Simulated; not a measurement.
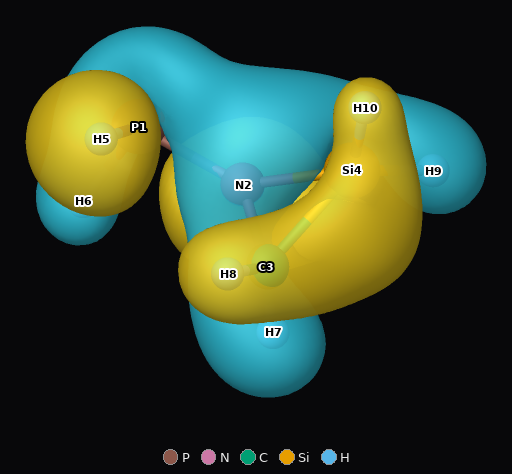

*CH6NPSi (SMILES PN1C[SiH2]1). One frontier orbital at ±0.06 Å⁻³ᐟ² (yellow and cyan are the two phases), seen across its widest extent.*

These are results of RKS PBE-D4/6-31G*, not measurements.

```yaml
atoms:
  - { symbol: P, position_ang: [0.1642, 1.8611, -0.7217] }
  - { symbol: N, position_ang: [-0.0771, 0.1621, -0.5682] }
  - { symbol: C, position_ang: [-0.6851, -0.6020, 0.5558] }
  - { symbol: Si, position_ang: [0.8397, -1.2878, -0.2835] }
  - { symbol: H, position_ang: [0.3640, 2.2427, 0.6664] }
  - { symbol: H, position_ang: [-1.2170, 2.2769, -0.6768] }
  - { symbol: H, position_ang: [-1.6970, -0.9890, 0.3626] }
  - { symbol: H, position_ang: [-0.5725, -0.1637, 1.5635] }
  - { symbol: H, position_ang: [0.8220, -2.3381, -1.3458] }
  - { symbol: H, position_ang: [2.1419, -1.2135, 0.4507] }
```

Which orbital is it: HOMO or LUMO?

Answer. The HOMO, at −5.54 eV. By Hirshfeld shares it lies mainly on N2 (about 45 %), P1 (about 10 %), Si4 (about 10 %), C3 (about 10 %) and H5 (about 5 %).

Timing: the PBE-D4/6-31G* relaxation behind this (10 atoms in its input) took 65 s of wall time on one thread of Arm Neoverse V1, with a peak memory of 0.14 GiB. The host was shared with other jobs. The program was a development build.
